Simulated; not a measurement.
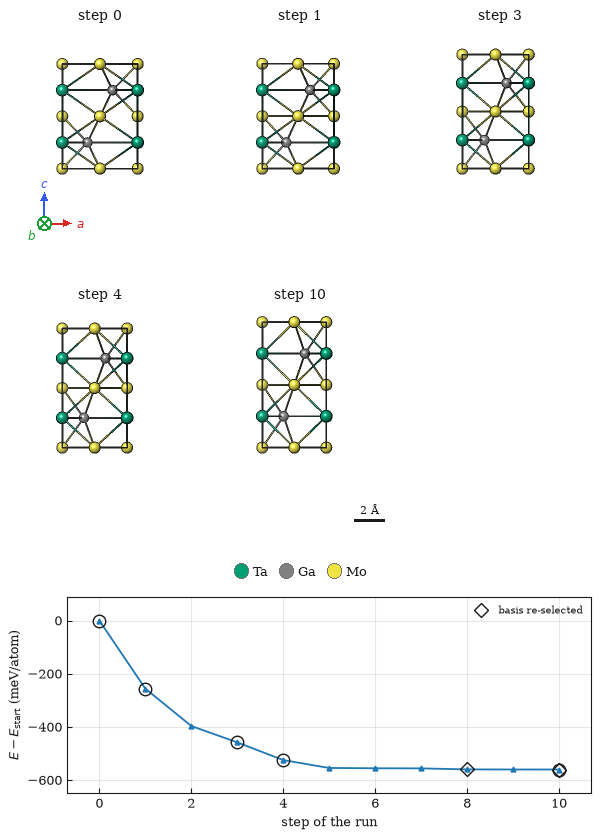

Frames of a relaxation of a crystal of TaGaMo3 (a generated structure, set up in P6_3/mmc) (coarse preliminary run), marked on the history of the run. Style: ball-and-stick. Shown: the cell of the calculation, along the b axis.

The calculation used DFT PBE, scalar-relativistic, plane waves, PAW. Set-up: plane-wave cutoff 420 eV; k-point mesh 3 × 3 × 4; occupations gaussian; smearing width 0.1 eV; no spin polarisation; cell and atoms relaxed; force threshold 0.04 eV/Å; at most 70 steps.

Question: Describe the path.

Answer: Over 8 accepted moves (10 points after the start) the energy falls by 560 meV per atom. All forces vanish by symmetry, so only the cell relaxes. The pressure goes from −17.79 to 0.05 GPa. The SCF was repeated twice at an unchanged geometry on a basis and grid sized afresh for the cell, which shifted the energy by 3.9 meV per atom at most. The atoms keep their places relative to the cell (all moves are under 0.005 Å). Cell: a = b 5.891 → 4.998 Å (−15.2 %), c 7.078 → 8.488 Å (+19.9 %). Volume −13.7 %. Some distances before and after: Ta–Ta 3.539 → 4.244 Å, Ga–Ta 3.401 → 2.886 Å, Mo–Mo 2.946 → 2.499 Å, Mo–Ta 3.436 → 3.279 Å. Bond angles that change, for instance: Ta–Mo–Ta 62.0° → 80.7°, Ta–Mo–Ta 118.0° → 99.3°, Ta–Mo–Ga 111.8° → 122.4°. The space group stays P6_3/mmc (No. 194). Energy changes below include the shifts from bases selected anew. From step 0 to 1: volume −9.3 %, energy −256 meV per atom. From step 1 to 3: volume −6.6 %, energy −202 meV per atom. From step 3 to 4: volume −0.7 %, energy −66.7 meV per atom. From step 4 to 10: volume +2.7 %, energy −35.4 meV per atom.

```json
{"step": "0", "E − E(0), meV/atom": "0.00", "pressure, GPa": "-17.79", "volume, Å³/atom": "21.275", "note": ""}
{"step": "1", "E − E(0), meV/atom": "-255.83", "pressure, GPa": "-7.36", "volume, Å³/atom": "19.295", "note": ""}
{"step": "2", "E − E(0), meV/atom": "-396.54", "pressure, GPa": "3.16", "volume, Å³/atom": "18.043", "note": ""}
{"step": "3", "E − E(0), meV/atom": "-458.10", "pressure, GPa": "2.86", "volume, Å³/atom": "18.013", "note": ""}
{"step": "4", "E − E(0), meV/atom": "-524.78", "pressure, GPa": "3.75", "volume, Å³/atom": "17.880", "note": ""}
{"step": "5", "E − E(0), meV/atom": "-554.37", "pressure, GPa": "2.22", "volume, Å³/atom": "18.095", "note": ""}
{"step": "6", "E − E(0), meV/atom": "-555.55", "pressure, GPa": "-0.97", "volume, Å³/atom": "18.419", "note": ""}
{"step": "7", "E − E(0), meV/atom": "-555.90", "pressure, GPa": "0.01", "volume, Å³/atom": "18.319", "note": ""}
{"step": "8", "E − E(0), meV/atom": "-559.82", "pressure, GPa": "0.37", "volume, Å³/atom": "18.319", "note": "same geometry, new basis"}
{"step": "9", "E − E(0), meV/atom": "-560.14", "pressure, GPa": "0.05", "volume, Å³/atom": "18.365", "note": ""}
{"step": "10", "E − E(0), meV/atom": "-560.16", "pressure, GPa": "0.05", "volume, Å³/atom": "18.365", "note": "same geometry, new basis"}
```

The PBE cell relaxation behind this (10 atoms in its input) took 1.9 min (wall time) on one thread of Intel Xeon Platinum 8259CL (Skylake/Cascade Lake), with a peak memory of 0.59 GiB. Launch command: `dft run input.yaml --threads 1 --pin off --max-ram 2560MiB --backend cpu --events-out ev --progress --plain --runs-dir out`. The host was shared with other jobs. The program was a development build.
